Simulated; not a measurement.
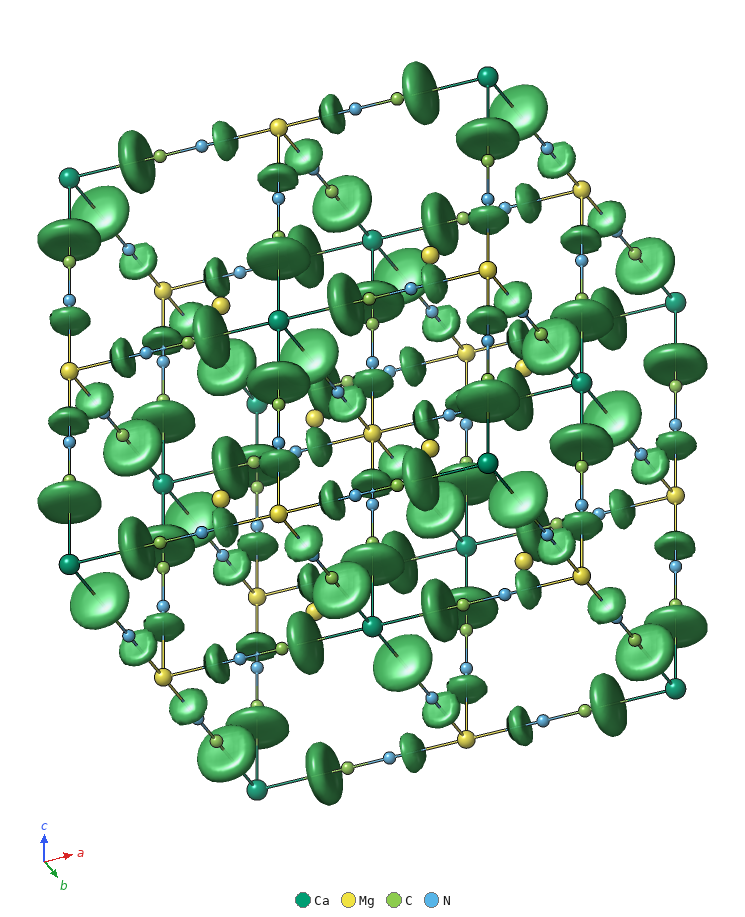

The picture shows: CaMg3C6N6. Isosurface of the electron localisation function at 0.9 (green), seen at an oblique angle. Core shells and regions of very low density are left out. Sticks mark near contacts.

Space group Fm-3m; a structure generated by program, which may or may not match a known phase; spin-polarised.

These are results of DFT PBE, scalar-relativistic, plane waves, PAW, not measurements.

Identify the bonds, lone pairs and shells in this picture.

At this value the surface marks out 24 lobes of the valence shell of C pointing towards Ca and 24 lobes of the valence shell of N pointing towards Mg, counted in one cell of 64 atoms. Regions shared between cells count once.

Values along some short contacts:
C–N (1.17 Å): the ELF peaks at about 0.85 between the atoms (inside overlapping PAW spheres, so only a guide); a short, multiple covalent bond. Mg–N (2.15 Å): the ELF peaks at about 0.95 in the valence shell of N, 0.6 Å from its nucleus, and falls to about 0.05 next to Mg: a largely ionic contact.

Timing: the run behind this (16 atoms in its input, 2 SCF iterations) took 3.3 min of wall time on one thread of Intel Xeon Platinum 8259CL (Skylake/Cascade Lake), with a peak memory of 2.1 GiB. The host was shared, and the program was a development build.
